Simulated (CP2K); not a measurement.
# C2H7As (SMILES [H][As]([H])CC): PM3

What is the energy change on altering one bond length of C2H7As at PM3? 

Program for the calculation: CP2K 2026.2.

1 further run of the same task is left out (it didn't finish).

### 1 The structure to begin with

C2H7As: 10 atoms, total charge 0, spin state singlet. SMILES: `[H][As]([H])CC`. The shape comes from GFN2-xTB, which is rough for such elements, and wasn't checked as a minimum. This is one conformer, not always the lowest.

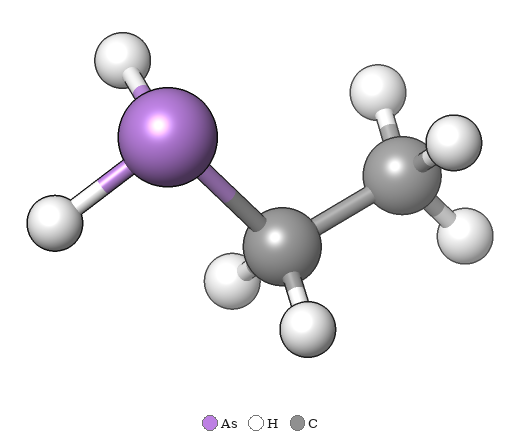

Viewed from a chosen angle; arsenic purple, hydrogen white, carbon grey.

### 2 Energy and gradient at PM3

File gas.inp:

```
&GLOBAL
   PROJECT gas
   RUN_TYPE ENERGY_FORCE
   PRINT_LEVEL MEDIUM
&END GLOBAL

&FORCE_EVAL
   METHOD QS
   &DFT
      CHARGE 0
      MULTIPLICITY 1
      &QS
         METHOD PM3
         EPS_DEFAULT 1.0E-10
         &SE
            &COULOMB
               CUTOFF [angstrom] 50
               RC_RANGE [angstrom] 0
            &END COULOMB
            &EXCHANGE
               CUTOFF [angstrom] 50
               RC_RANGE [angstrom] 0
            &END EXCHANGE
         &END SE
      &END QS
      # isolated system
      &POISSON
         PERIODIC NONE
         POISSON_SOLVER ANALYTIC
      &END POISSON
      # SCF settings
      &SCF
         SCF_GUESS ATOMIC
         EPS_SCF 1.0E-07
         MAX_SCF 150
         ADDED_MOS 4
         &DIAGONALIZATION
            ALGORITHM STANDARD
         &END DIAGONALIZATION
         &MIXING
            METHOD DIRECT_P_MIXING
            ALPHA 0.4
         &END MIXING
      &END SCF
      &PRINT
         &MOMENTS
            PERIODIC F
            REFERENCE COM
            MAX_MOMENT 1
         &END MOMENTS
         &MO ON
            ENERGIES T
            OCCUPATION_NUMBERS T
            NDIGITS 6
            &EACH
               QS_SCF 0
            &END EACH
            ADD_LAST NUMERIC
         &END MO
         &HIRSHFELD OFF
         &END HIRSHFELD
      &END PRINT
   &END DFT
   &SUBSYS
      # vacuum box
      &CELL
         ABC [angstrom] 19.3 20.7 18.7
         PERIODIC NONE
      &END CELL
      &COORD
         SCALED T
         As   0.51411425   0.56562271   0.53502834
         H    0.58498575   0.55479758   0.50387433
         H    0.49919611   0.61308406   0.47617112
         C    0.47132461   0.49150821   0.48348824
         C    0.49223187   0.42731594   0.51691176
         H    0.48601218   0.49261401   0.42709305
         H    0.41501425   0.49709227   0.48623155
         H    0.46819715   0.38691594   0.48901497
         H    0.54830959   0.42116377   0.51461123
         H    0.47655000   0.42540773   0.57290695
      &END COORD
   &END SUBSYS
   &PRINT
      &FORCES ON
      &END FORCES
   &END PRINT
&END FORCE_EVAL
```

On the command line:

```bash
OMP_NUM_THREADS=1 cp2k.psmp -i gas.inp -o gas.out
```

What it wrote:

```text
CP2K| version string:                                       CP2K version 2026.2
[...]
 GLOBAL| Method name                                                        CP2K
[...]
 GLOBAL| Run type                                                   ENERGY_FORCE
[...]
                             - Atoms:                                         10
[...]
                             - Spherical basis functions:                     19
[...]
 Number of electrons:                                                         20
[...]
     1 P_Mix/Diag. 0.40E+00    0.0     0.86191514       -12.0482903175 -1.20E+01
[...]
    23 DIIS/Diag.  0.27E-07    0.0     0.00000005       -17.2802456739 -3.55E-14
  *** SCF run converged in    23 steps ***
  Core-core repulsion energy [eV]:                           1012.52735698930246
  Core Hamiltonian energy [eV]:                              -675.82665333886780
  Two-electron integral energy [eV]:                        -1613.84020363731224
  Electronic energy [eV]:                                   -1482.74675515752415
  Total energy [eV]:                                         -470.21939816822152
  Atomic reference energy [eV]:                               470.37739652128880
  Heat of formation [kcal/mol]:                                 3.64352886694542
[...]
 SE_DIPOLE| Moment [Debye]         -0.02002306       0.25436877       0.59320148
 SE_DIPOLE| Derivative [a.u.]       0.00000000       0.00000000       0.00000000
 ENERGY| Total FORCE_EVAL ( QS ) energy [hartree]            -17.280245673904879
 FORCES| Atomic forces [hartree/bohr]
 FORCES|   Atom     x               y               z               |f|
 FORCES|      1 -2.55116086E-03 -5.47997538E-03 -7.14060890E-04   6.08674255E-03
 FORCES|      2  7.65120604E-03 -1.19211232E-03  1.84416808E-03   7.96009054E-03
 FORCES|      3 -3.62842170E-03  6.58751322E-03 -1.90237427E-03   7.75756420E-03
 FORCES|      4  2.11337810E-03 -1.81529682E-02  7.08476200E-03   1.96007774E-02
 FORCES|      5 -2.53841490E-03  2.28820711E-02 -5.54325453E-03   2.36803800E-02
 FORCES|      6  3.35035039E-04  1.04031136E-03 -3.65537951E-03   3.81527136E-03
 FORCES|      7 -2.95298478E-03  3.18093014E-03  3.25116999E-04   4.35248627E-03
 FORCES|      8 -1.96762595E-03 -4.76104931E-03 -2.06679021E-03   5.55074447E-03
 FORCES|      9  4.73843959E-03 -2.40302323E-03  1.02784511E-05   5.31294985E-03
 FORCES|     10 -1.19945058E-03 -1.70169734E-03  4.61753388E-03   5.06518259E-03
 FORCES| Sum     2.74086309E-16 -4.99600361E-16 -1.52655666E-16
 FORCES| Total atomic force                                       5.89938622E-16
[...]
```

Run time: 0.29 s. Hardware: 1 thread of Arm Neoverse V1, shared host.

### 3 The distorted shape

File calc.inp:

```
&GLOBAL
 PROJECT calc
 RUN_TYPE ENERGY_FORCE
 PRINT_LEVEL MEDIUM
&END GLOBAL

&FORCE_EVAL
 METHOD QUICKSTEP
 &DFT
  &QS
   METHOD PM3
   EPS_DEFAULT 1.0E-10
   &SE
    &COULOMB
     CUTOFF [angstrom] 50
     RC_RANGE [angstrom] 0
    &END COULOMB
    &EXCHANGE
     CUTOFF [angstrom] 50
     RC_RANGE [angstrom] 0
    &END EXCHANGE
   &END SE
  &END QS
  &POISSON
   PERIODIC NONE
   POISSON_SOLVER ANALYTIC
  &END POISSON
  &SCF
   SCF_GUESS ATOMIC
   EPS_SCF 1.0E-07
   MAX_SCF 150
   ADDED_MOS 4
   &DIAGONALIZATION
    ALGORITHM STANDARD
   &END DIAGONALIZATION
   &MIXING
    METHOD DIRECT_P_MIXING
    ALPHA 0.4
   &END MIXING
  &END SCF
  &PRINT
   &MOMENTS
    PERIODIC F
    REFERENCE COM
    MAX_MOMENT 1
   &END MOMENTS
   &MO ON
    ENERGIES T
    OCCUPATION_NUMBERS T
    NDIGITS 6
    &EACH
     QS_SCF 0
    &END EACH
    ADD_LAST NUMERIC
   &END MO
   &HIRSHFELD OFF
   &END HIRSHFELD
  &END PRINT
 &END DFT
 &SUBSYS
  &CELL
   ABC 19.9 20.7 18.7
   PERIODIC NONE
  &END CELL
  &COORD
   SCALED T
   As   0.53007254   0.56562271   0.53502834
   H    0.59880721   0.55479758   0.50387433
   H    0.51560420   0.61308406   0.47617112
   C    0.48857304   0.49150821   0.48348824
   C    0.50884992   0.42731594   0.51691176
   H    0.50281776   0.49261401   0.42709305
   H    0.40119279   0.50044271   0.48787754
   H    0.48553987   0.38691594   0.48901497
   H    0.56323686   0.42116377   0.51461123
   H    0.49364088   0.42540773   0.57290695
  &END COORD
 &END SUBSYS
 &PRINT
  &FORCES ON
  &END FORCES
 &END PRINT
&END FORCE_EVAL
```

On the command line:

```bash
OMP_NUM_THREADS=1 cp2k.psmp calc.inp > calc.out
```

What it wrote:

```text
CP2K| version string:                                       CP2K version 2026.2
[...]
 GLOBAL| Method name                                                        CP2K
[...]
 GLOBAL| Run type                                                   ENERGY_FORCE
[...]
                             - Atoms:                                         10
[...]
                             - Spherical basis functions:                     19
[...]
 Number of electrons:                                                         20
[...]
     1 P_Mix/Diag. 0.40E+00    0.0     0.88606436       -12.1696238380 -1.22E+01
[...]
    19 DIIS/Diag.  0.10E-06    0.0     0.00000006       -17.1781194560 -5.68E-14
  *** SCF run converged in    19 steps ***
  Core-core repulsion energy [eV]:                            988.65661995883613
  Core Hamiltonian energy [eV]:                              -670.87289964192257
  Two-electron integral energy [eV]:                        -1570.44824553449575
  Electronic energy [eV]:                                   -1456.09702240917068
  Total energy [eV]:                                         -467.44040245033432
  Atomic reference energy [eV]:                               470.37739652128880
  Heat of formation [kcal/mol]:                                67.72869762138116
[...]
 SE_DIPOLE| Moment [Debye]         -0.17103075       0.33160321       0.60203597
 SE_DIPOLE| Derivative [a.u.]       0.00000000       0.00000000       0.00000000
 ENERGY| Total FORCE_EVAL ( QS ) energy [hartree]            -17.178119455975793
 FORCES| Atomic forces [hartree/bohr]
 FORCES|   Atom     x               y               z               |f|
 FORCES|      1 -9.43066083E-03 -7.12798534E-03 -1.67493551E-03   1.19394702E-02
 FORCES|      2  7.58552857E-03 -1.80818306E-03  1.23720957E-03   7.89559733E-03
 FORCES|      3 -3.54892977E-03  6.62419239E-03 -1.72906777E-03   7.71132302E-03
 FORCES|      4 -8.87095145E-02 -1.02564305E-02  1.57271935E-02   9.06747867E-02
 FORCES|      5 -1.49463221E-02  3.09508761E-02 -8.49976755E-03   3.54061481E-02
 FORCES|      6 -7.97593565E-03  1.58998758E-03 -2.65511601E-03   8.55530543E-03
 FORCES|      7  1.15246661E-01 -1.25960936E-02 -4.19433459E-03   1.16008823E-01
 FORCES|      8 -2.00050182E-03 -4.27989474E-03 -1.97615725E-03   5.12100614E-03
 FORCES|      9  5.05838318E-03 -1.62714899E-03 -4.29265040E-04   5.33095889E-03
 FORCES|     10 -1.27870833E-03 -1.46931977E-03  4.19424069E-03   4.62446219E-03
 FORCES| Sum    -1.11022302E-16  6.93889390E-17 -4.85722573E-16
 FORCES| Total atomic force                                       5.03057844E-16
[...]
```

It took 0.28 s on 1 thread of Arm Neoverse V1, shared host.

### 4 Outcome

Level: PM3.

| quantity | value |
| --- | --- |
| first shape: total energy | -17.28025 Eh |
| first shape: dipole moment | 0.65 D |
| first shape: HOMO energy | -9.66 eV |
| first shape: LUMO energy | 0.51 eV |
| first shape: HOMO–LUMO gap | 10.18 eV |
| first shape: heat of formation at this unrelaxed shape | 3.6 kcal/mol |
| first shape: largest force on an atom | 1.218 eV/Å |
| distorted shape: total energy | -17.17812 Eh |
| distorted shape: dipole moment | 0.71 D |
| distorted shape: HOMO energy | -9.64 eV |
| distorted shape: LUMO energy | 0.33 eV |
| distorted shape: HOMO–LUMO gap | 9.97 eV |
| distorted shape: heat of formation at this unrelaxed shape | 67.7 kcal/mol |
| distorted shape: largest force on an atom | 5.965 eV/Å |
| energy change with the C4–H7 bond stretched from 1.094 to 1.751 Å | 2.779 eV |

**Reading.** One bond (distorted shape) is far stretched, which a spin-restricted single reference describes badly. With the C4–H7 bond stretched from 1.094 to 1.751 Å the energy rises by 2.78 eV (268 kJ/mol). The first shape isn't relaxed at this level, so the change isn't measured from a minimum. A restricted reference can't describe the breaking bond well at this length. The largest force (first shape) is 1.22 eV/Å: the shape isn't a stationary point for this species at this level.
